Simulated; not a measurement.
# Photoemission of amorphous Si3N4, part 2 of 8

Aim: make a small model of amorphous Si3N4 and see how disorder spreads its core levels and valence spectrum.

DFT, PBEsol, plane-wave PAW, scalar-relativistic; PAW set soft_1.

So far: Starting point; Relaxing the atoms.

**3. Dynamics at 3500 K**

A short run with the thermostat set to 3500 K, starting from rest and too brief to equilibrate, lets the random network rearrange; the cutoff and mesh are cut down, since only a plausible structure is wanted. It starts from the last accepted geometry of the run before, which hadn't met its force target.

File input.yaml:

```yaml
crystal:
  lattice:
    - [7.8404173681, 0.0, 0.0]
    - [0.0, 7.8404173681, 0.0]
    - [0.0, 0.0, 7.8404173681]
  atoms:
    - { symbol: Si, position: [0.69358629, 0.84484597, 0.84412738] }
    - { symbol: Si, position: [0.27949252, 0.3419934, 0.88679424] }
    - { symbol: Si, position: [0.10120405, 0.82922703, 0.92211111] }
    - { symbol: Si, position: [0.54322784, 0.27824054, 0.20007404] }
    - { symbol: Si, position: [0.20907446, 0.47608448, 0.55555346] }
    - { symbol: Si, position: [0.53662615, 0.87303898, 0.25131264] }
    - { symbol: Si, position: [0.19695329, 0.62393043, 0.11731391] }
    - { symbol: Si, position: [0.96942199, 0.69585964, 0.53004959] }
    - { symbol: Si, position: [0.68914852, 0.04631093, 0.4527634] }
    - { symbol: Si, position: [0.33328723, 1.11903482, 0.55475108] }
    - { symbol: Si, position: [0.82586177, 0.83679818, 0.19776065] }
    - { symbol: Si, position: [0.51558135, 0.21337882, 0.75720599] }
    - { symbol: Si, position: [0.83803128, 0.14297644, 0.95233093] }
    - { symbol: Si, position: [0.18913674, 0.10784566, 0.22498101] }
    - { symbol: Si, position: [0.61862153, 0.52616446, 0.52494807] }
    - { symbol: Si, position: [0.89153927, 0.39529694, 0.77588931] }
    - { symbol: Si, position: [0.58604444, 0.61462162, 0.00607072] }
    - { symbol: Si, position: [0.89252149, 0.34630236, 0.23698164] }
    - { symbol: "N", position: [0.74378668, 0.83777747, 0.5360758] }
    - { symbol: "N", position: [-0.05086464, 0.68334283, 0.30059841] }
    - { symbol: "N", position: [0.60389298, 0.05454595, 0.91966584] }
    - { symbol: "N", position: [0.11634534, 0.40364956, 0.75273314] }
    - { symbol: "N", position: [0.23371728, 0.91622903, 0.58500138] }
    - { symbol: "N", position: [0.22142163, 0.92597532, 0.10926867] }
    - { symbol: "N", position: [0.18939897, 0.25781255, 0.43728731] }
    - { symbol: "N", position: [0.32402931, 0.7991345, 0.19309189] }
    - { symbol: "N", position: [0.67657457, 0.37098178, 0.36554712] }
    - { symbol: "N", position: [0.88293106, 0.90850317, 0.9798282] }
    - { symbol: "N", position: [0.3678155, 0.52906291, -0.01406877] }
    - { symbol: "N", position: [0.74366794, 0.46620847, -0.05349639] }
    - { symbol: "N", position: [0.74090214, 0.32168173, 0.06613436] }
    - { symbol: "N", position: [0.61164933, 0.74068621, 0.45566044] }
    - { symbol: "N", position: [0.18493416, 0.26761458, 0.0699163] }
    - { symbol: "N", position: [0.02150753, 0.52827341, 0.23106219] }
    - { symbol: "N", position: [0.46072994, 0.48443365, 0.15347627] }
    - { symbol: "N", position: [0.111585, 0.89951308, 0.4846455] }
    - { symbol: "N", position: [0.36548667, 0.18251235, 0.3439433] }
    - { symbol: "N", position: [0.42483925, 0.46869916, 0.60364082] }
    - { symbol: "N", position: [0.01227843, 0.19678468, 0.11405668] }
    - { symbol: "N", position: [0.80891599, 0.22721673, 0.40202056] }
    - { symbol: "N", position: [0.54202842, 0.06686902, 0.10488434] }
    - { symbol: "N", position: [0.82538374, 0.52877938, 0.61516827] }
kpoints:
  mp_grid: { grid: [1, 1, 1] }
scf:
  occupations: { method: fermi_dirac, width: 0.1 }
  n_extra_bands: 27
hamiltonian:
  xc: pbesol
  pseudopotentials: { kind: paw, paw: { folder: soft_1 }, xc_functional: pbe }
output:
  forces: true
basis:
  ecutwfc: 320
md:
  timestep: 1.5
  n_steps: 495
  ensemble: nvt_langevin
  temperature: 3500
  seed: 2
```

Launch:

```console
$ dft run input.yaml --threads 8 --pin off --max-ram 23552MiB --backend cpu --events-out ev --progress --plain --runs-dir out
```

Numbers of over 12 decimals in the logs are rounded to 6 here.

The log of the run:

```text
Warning: md: disabling space-group detection — thermal motion breaks the input geometry's symmetry, so no spatial operation reduces the k-mesh or symmetrises the density; time reversal is kept, so that k and −k are solved as one point where they differ and the mesh holds both, and exact exchange and, on two spinor components, a DFT+U term hold to it where the run has them: on two components no moment then forms, and  [...]
[...]
Crystal: 42 atoms, lattice volume = 481.967 Å³
Basis set: ecut = 320 eV, 6235 PW (Γ), exchange–correlation on 96×96×96 points (8 copies of the dense FFT grid, shifted against one another)
Bands: 123, of which v1, the nominal top of the filled ones, is band 96 counted from 1 (95 counted from 0)
Symmetry: 1 space group operations
k-points: 1
[...]
SCF iter   1: F=—  HF=-20281.665947 eV  |F-HF|=—  |Δ(HF+E_count)|=         —  Δρ=1.05e-1  dr2=5.07e1  ethr=3.10e-3  ⟨swp⟩=7.0  Hψ=594  notcnv=0
[...]
SCF iter  11: F=-20266.715749 eV  HF=-20266.715749 eV  |F-HF|=9.53e-10  |Δ(HF+E_count)|=   2.21e-8  Δρ=1.13e-6  dr2=6.22e-9  ethr=2.19e-11  ⟨swp⟩=4.0  Hψ=403  notcnv=0
SCF 1 converged in 11 iterations: F = -20266.715749 eV  dr2 = 6.22e-9
[...]
md step     0: t =     0.00 fs  T =     0.0 K  F+E_penalty+E_count = -20266.71574929 eV  E_kin = 0.000000 eV  (11 SCF iters)
[...]
SCF iter   8: F=-20266.711417 eV  HF=-20266.711417 eV  |F-HF|=3.17e-9  |Δ(HF+E_count)|=   1.96e-8  Δρ=1.21e-6  dr2=8.76e-9  ethr=2.19e-11  ⟨swp⟩=4.0  Hψ=393  notcnv=0
SCF 2 converged in 8 iterations: F = -20266.711417 eV  dr2 = 8.76e-9
md step     1: t =     1.50 fs  T =   120.4 K  F+E_penalty+E_count = -20266.71141731 eV  E_kin = 0.653499 eV  (8 SCF iters)
[...]
SCF iter   9: F=-20266.676712 eV  HF=-20266.676712 eV  |F-HF|=6.93e-9  |Δ(HF+E_count)|=   2.63e-8  Δρ=1.24e-6  dr2=1.03e-8  ethr=2.19e-11  ⟨swp⟩=4.0  Hψ=386  notcnv=0
SCF 3 converged in 9 iterations: F = -20266.676712 eV  dr2 = 1.03e-8
[...]
md step     2: t =     3.00 fs  T =   246.5 K  F+E_penalty+E_count = -20266.67671163 eV  E_kin = 1.338154 eV  (9 SCF iters)
[... from here on, the SCF cycles and remarks between the steps are left out ...]
md step     3: t =     4.50 fs  T =   359.1 K  F+E_penalty+E_count = -20266.58282291 eV  E_kin = 1.949290 eV  (9 SCF iters)
md step     4: t =     6.00 fs  T =   394.9 K  F+E_penalty+E_count = -20266.41158297 eV  E_kin = 2.143680 eV  (9 SCF iters)
md step     5: t =     7.50 fs  T =   413.1 K  F+E_penalty+E_count = -20266.18972431 eV  E_kin = 2.242626 eV  (7 SCF iters)
md step     6: t =     9.00 fs  T =   450.4 K  F+E_penalty+E_count = -20265.96295247 eV  E_kin = 2.445365 eV  (8 SCF iters)
md step     7: t =    10.50 fs  T =   501.7 K  F+E_penalty+E_count = -20265.72994403 eV  E_kin = 2.723697 eV  (8 SCF iters)
md step     8: t =    12.00 fs  T =   573.8 K  F+E_penalty+E_count = -20265.46414464 eV  E_kin = 3.115263 eV  (8 SCF iters)
md step     9: t =    13.50 fs  T =   694.7 K  F+E_penalty+E_count = -20265.16325570 eV  E_kin = 3.771618 eV  (8 SCF iters)
md step    10: t =    15.00 fs  T =   725.3 K  F+E_penalty+E_count = -20264.81048754 eV  E_kin = 3.937442 eV  (9 SCF iters)
md step    11: t =    16.50 fs  T =   739.8 K  F+E_penalty+E_count = -20264.44192771 eV  E_kin = 4.016137 eV  (8 SCF iters)
md step    12: t =    18.00 fs  T =   786.0 K  F+E_penalty+E_count = -20264.12905899 eV  E_kin = 4.267004 eV  (8 SCF iters)
md step    13: t =    19.50 fs  T =   841.1 K  F+E_penalty+E_count = -20263.84242466 eV  E_kin = 4.566262 eV  (8 SCF iters)
md step    14: t =    21.00 fs  T =   814.5 K  F+E_penalty+E_count = -20263.55151576 eV  E_kin = 4.421843 eV  (8 SCF iters)
md step    15: t =    22.50 fs  T =   874.9 K  F+E_penalty+E_count = -20263.28460059 eV  E_kin = 4.749983 eV  (8 SCF iters)
md step    16: t =    24.00 fs  T =   971.9 K  F+E_penalty+E_count = -20262.96876031 eV  E_kin = 5.276182 eV  (8 SCF iters)
md step    17: t =    25.50 fs  T =   973.4 K  F+E_penalty+E_count = -20262.58111196 eV  E_kin = 5.284247 eV  (8 SCF iters)
md step    18: t =    27.00 fs  T =   846.0 K  F+E_penalty+E_count = -20262.19251888 eV  E_kin = 4.592796 eV  (8 SCF iters)
md step    19: t =    28.50 fs  T =   835.1 K  F+E_penalty+E_count = -20261.87342352 eV  E_kin = 4.533755 eV  (8 SCF iters)
md step    20: t =    30.00 fs  T =   834.3 K  F+E_penalty+E_count = -20261.54547226 eV  E_kin = 4.529227 eV  (10 SCF iters)
md step    21: t =    31.50 fs  T =   865.6 K  F+E_penalty+E_count = -20261.22727027 eV  E_kin = 4.699189 eV  (8 SCF iters)
md step    22: t =    33.00 fs  T =   938.6 K  F+E_penalty+E_count = -20260.97301343 eV  E_kin = 5.095787 eV  (8 SCF iters)
md step    23: t =    34.50 fs  T =   991.3 K  F+E_penalty+E_count = -20260.74303192 eV  E_kin = 5.381793 eV  (8 SCF iters)
md step    24: t =    36.00 fs  T =  1141.4 K  F+E_penalty+E_count = -20260.53890519 eV  E_kin = 6.196563 eV  (9 SCF iters)
md step    25: t =    37.50 fs  T =  1248.6 K  F+E_penalty+E_count = -20260.41135883 eV  E_kin = 6.778377 eV  (8 SCF iters)
md step    26: t =    39.00 fs  T =  1371.5 K  F+E_penalty+E_count = -20260.34375075 eV  E_kin = 7.445593 eV  (8 SCF iters)
md step    27: t =    40.50 fs  T =  1440.2 K  F+E_penalty+E_count = -20260.29918183 eV  E_kin = 7.818544 eV  (8 SCF iters)
md step    28: t =    42.00 fs  T =  1439.8 K  F+E_penalty+E_count = -20260.18734923 eV  E_kin = 7.816754 eV  (7 SCF iters)
md step    29: t =    43.50 fs  T =  1412.0 K  F+E_penalty+E_count = -20260.01596846 eV  E_kin = 7.665699 eV  (7 SCF iters)
md step    30: t =    45.00 fs  T =  1326.5 K  F+E_penalty+E_count = -20259.78811204 eV  E_kin = 7.201688 eV  (9 SCF iters)
md step    31: t =    46.50 fs  T =  1327.4 K  F+E_penalty+E_count = -20259.50174075 eV  E_kin = 7.206479 eV  (7 SCF iters)
md step    32: t =    48.00 fs  T =  1376.0 K  F+E_penalty+E_count = -20259.19782556 eV  E_kin = 7.470411 eV  (7 SCF iters)
md step    33: t =    49.50 fs  T =  1517.5 K  F+E_penalty+E_count = -20258.85738239 eV  E_kin = 8.238424 eV  (8 SCF iters)
md step    34: t =    51.00 fs  T =  1375.0 K  F+E_penalty+E_count = -20258.43939887 eV  E_kin = 7.464989 eV  (8 SCF iters)
md step    35: t =    52.50 fs  T =  1268.7 K  F+E_penalty+E_count = -20258.00268217 eV  E_kin = 6.887881 eV  (8 SCF iters)
md step    36: t =    54.00 fs  T =  1210.3 K  F+E_penalty+E_count = -20257.60284857 eV  E_kin = 6.570466 eV  (8 SCF iters)
md step    37: t =    55.50 fs  T =  1229.3 K  F+E_penalty+E_count = -20257.30944860 eV  E_kin = 6.674022 eV  (9 SCF iters)
md step    38: t =    57.00 fs  T =  1341.4 K  F+E_penalty+E_count = -20257.14316804 eV  E_kin = 7.282302 eV  (9 SCF iters)
md step    39: t =    58.50 fs  T =  1521.9 K  F+E_penalty+E_count = -20257.05572328 eV  E_kin = 8.262432 eV  (9 SCF iters)
[...]
md step    53: t =    79.50 fs  T =  2102.4 K  F+E_penalty+E_count = -20256.12272428 eV  E_kin = 11.413678 eV  (8 SCF iters)
md step    54: t =    81.00 fs  T =  2143.7 K  F+E_penalty+E_count = -20256.13112922 eV  E_kin = 11.638207 eV  (8 SCF iters)
md step    55: t =    82.50 fs  T =  2207.1 K  F+E_penalty+E_count = -20256.57043319 eV  E_kin = 11.981937 eV  (7 SCF iters)
md step    56: t =    84.00 fs  T =  2309.7 K  F+E_penalty+E_count = -20257.24122289 eV  E_kin = 12.539079 eV  (8 SCF iters)
md step    57: t =    85.50 fs  T =  2511.6 K  F+E_penalty+E_count = -20257.93291415 eV  E_kin = 13.635374 eV  (8 SCF iters)
md step    58: t =    87.00 fs  T =  2745.8 K  F+E_penalty+E_count = -20258.40053316 eV  E_kin = 14.906687 eV  (8 SCF iters)
md step    59: t =    88.50 fs  T =  2804.1 K  F+E_penalty+E_count = -20258.63072263 eV  E_kin = 15.223160 eV  (8 SCF iters)
md step    60: t =    90.00 fs  T =  2993.1 K  F+E_penalty+E_count = -20258.77897651 eV  E_kin = 16.249548 eV  (10 SCF iters)
md step    61: t =    91.50 fs  T =  2981.2 K  F+E_penalty+E_count = -20258.79795403 eV  E_kin = 16.184957 eV  (8 SCF iters)
md step    62: t =    93.00 fs  T =  3019.0 K  F+E_penalty+E_count = -20258.62532382 eV  E_kin = 16.389892 eV  (8 SCF iters)
md step    63: t =    94.50 fs  T =  2954.6 K  F+E_penalty+E_count = -20258.31877002 eV  E_kin = 16.040391 eV  (8 SCF iters)
SCF iter   1: F=—  HF=-20257.963170 eV  |F-HF|=—  |Δ(HF+E_count)|=         —  Δρ=1.75e-3  dr2=1.21e-2  ethr=4.67e-5  ⟨swp⟩=5.0  Hψ=385  notcnv=0  defer=9
[...]
SCF iter   8: F=-20257.961075 eV  HF=-20257.961075 eV  |F-HF|=3.18e-9  |Δ(HF+E_count)|=   9.08e-9  Δρ=9.48e-7  dr2=1.11e-8  ethr=2.19e-11  ⟨swp⟩=4.0  Hψ=394  notcnv=0
SCF 65 converged in 8 iterations: F = -20257.961075 eV  dr2 = 1.11e-8
[...]
md step    64: t =    96.00 fs  T =  2995.1 K  F+E_penalty+E_count = -20257.96107508 eV  E_kin = 16.260370 eV  (8 SCF iters)
SCF iter   1: F=—  HF=-20257.661942 eV  |F-HF|=—  |Δ(HF+E_count)|=         —  Δρ=1.89e-3  dr2=1.08e-2  ethr=6.31e-5  ⟨swp⟩=5.0  Hψ=380  notcnv=0  defer=5
[...]
SCF iter   8: F=-20257.659713 eV  HF=-20257.659713 eV  |
```

It took 11 min on 8 threads of Arm Neoverse N1, shared host; peak memory 0.5 GiB.

Reading the cycles: dr2 is the Hartree energy of the density residual (eV), the measure of convergence; HF is the Harris–Foulkes estimate of the energy, which meets the free energy F at convergence.

Rows from the run:

| time (fs) | T (K) | potential (meV/atom) |
| --- | --- | --- |
| 0.0 | 0 | 0.0 |
| 49.5 | 1518 | 187.1 |
| 99.0 | 2822 | 220.5 |
| 148.5 | 3138 | 215.1 |
| 198.0 | 2896 | 227.2 |
| 247.5 | 3548 | 165.8 |
| 297.0 | 3821 | 225.6 |
| 346.5 | 4290 | 116.8 |
| 396.0 | 3344 | 205.0 |
| 445.5 | 3388 | 76.3 |
| 495.0 | 2759 | 174.4 |
| 544.5 | 3124 | 148.6 |
| 594.0 | 2948 | 101.8 |
| 643.5 | 3517 | 181.4 |
| 693.0 | 4350 | 115.8 |
| 742.5 | 3922 | 107.1 |

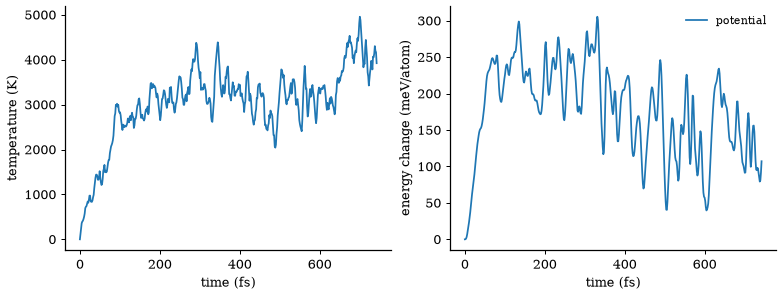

Temperature and energies against time.

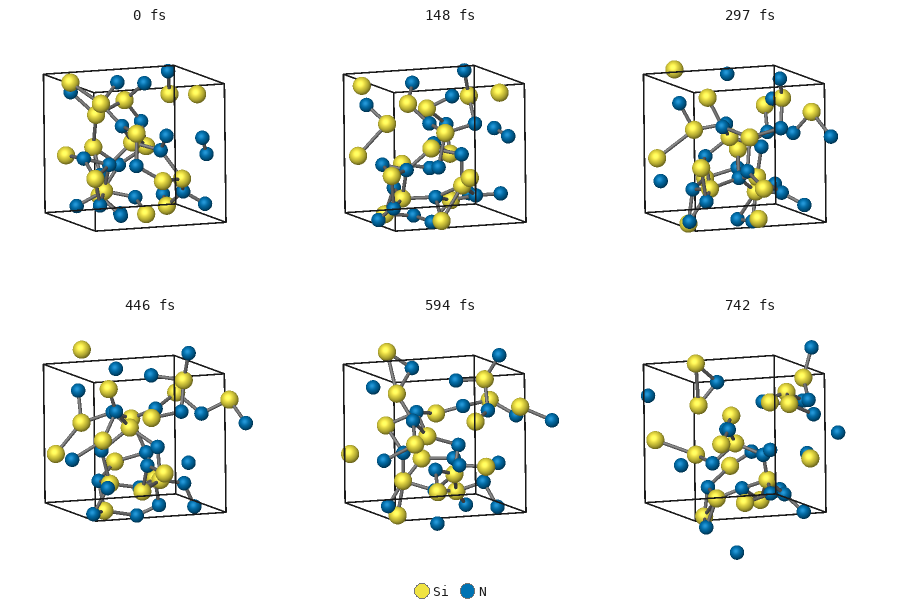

6 frames of the run. Bonds to atoms that aren't drawn are left out.

Mean square displacement at the end: Si 3.6 Å², N 4.1 Å².

The pair distribution g(r) has structure finer than the step of the table below, so its rows give means over 0.25 Å, whole bins alone (the curve runs from 0.0343 to 5.45 Å). Peaks (Å: height): N–N 1.201: 0.842, 2.641: 2.40, 2.984: 2.32, 3.396: 1.49, 3.739: 1.09, 4.288: 0.858, 4.837: 1.24; N–Si 1.681: 3.89, 3.808: 1.80, 4.151: 1.63; Si–Si 2.435: 1.96, 2.984: 2.03, 3.327: 1.56, 3.876: 1.26, 4.151: 0.851, 4.494: 1.05, 4.974: 1.76.

From the last frames. Table of pair distribution g(r) by r; means over each step:

| r (Å) | N–N | N–Si | Si–Si |
| --- | --- | --- | --- |
| 0.75 | 0 | 0 | 0 |
| 1.00 | 0.0700 | 0 | 0 |
| 1.25 | 0.317 | 0 | 0 |
| 1.50 | 0.289 | 1.08 | 0 |
| 1.75 | 0.109 | 3.51 | 0 |
| 2.00 | 0.0772 | 1.66 | 0.0482 |
| 2.25 | 0.202 | 0.846 | 0.485 |
| 2.50 | 1.46 | 0.503 | 1.32 |
| 2.75 | 1.73 | 0.257 | 0.961 |
| 3.00 | 1.54 | 0.644 | 1.80 |
| 3.25 | 1.30 | 0.885 | 1.50 |
| 3.50 | 0.934 | 0.897 | 1.11 |
| 3.75 | 0.886 | 1.20 | 0.972 |
| 4.00 | 0.716 | 1.25 | 0.632 |
| 4.25 | 0.630 | 1.46 | 0.712 |
| 4.50 | 0.774 | 1.17 | 0.855 |
| 4.75 | 1.11 | 0.922 | 0.991 |
| 5.00 | 1.05 | 0.866 | 1.27 |
| 5.25 | 1.16 | 0.882 | 0.852 |

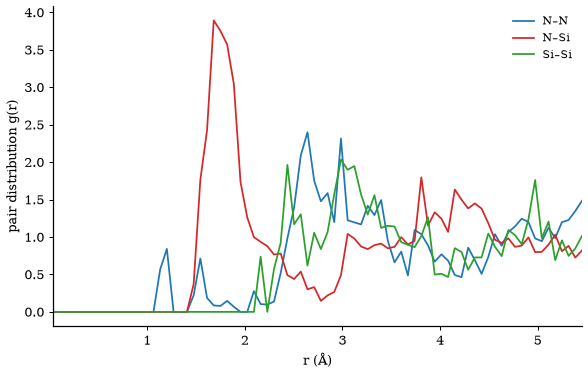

Pair distribution g(r), plotted against r.

Beyond half the shortest lattice vector, 3.9 Å, g(r) counts periodic images.

This step gave:

```yaml
free_energy: -20262.2167 eV
energy_at_zero_smearing: -20262.0588 eV
smearing_term_ts: 0.3159 eV
fermi_energy: 7.967 eV
gap_by_band_count: 0.1636 eV
symmetry_operations: 1
```

(Part 2 of 8 ends here.)

[Logs are printed without paths, hosts, clocks, repeated set-up lines and the standing remarks that a program may print on its own settings, such as how far it seeks lower states.]

[Hosts, paths, dates, database ids (printed as entryN), source tags and the programs' standing remarks are cut or masked in the printed files.]

[Maps of the electrostatic potential energy from the program leave out the sawtooth potential of an applied field or a dipole correction, so their vacuum need not be flat; work functions include it.]
